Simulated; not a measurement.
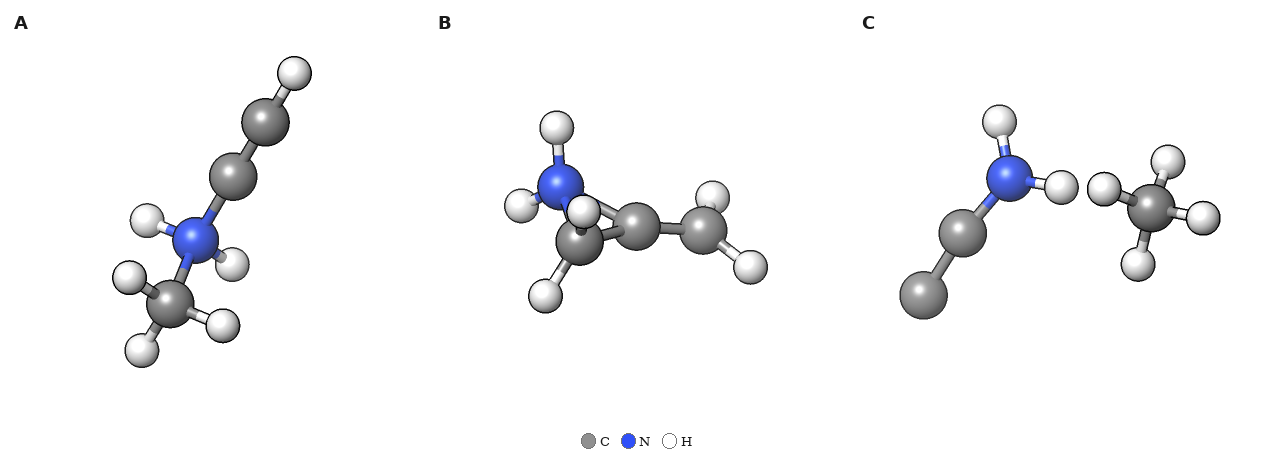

3 stationary structures of one formula. State: charge +1, singlet. Geometries: PBE-D4/def2-SVP. Electronic energies: PBE-D4/def2-SVP, without zero-point energy. No frequency run is at hand to confirm each as a minimum. Each is one conformer, not always the lowest.

Which structure is the most stable?

B is lowest; A lies 88.6 kJ/mol above it, C lies 509.6 kJ/mol above it.

Run times: 3 timed runs behind this (inputs of 10 atoms) took 15 to 49 s of wall time each, on 2 threads of Arm Neoverse V2. The hosts were shared with other jobs. The program was a development build.
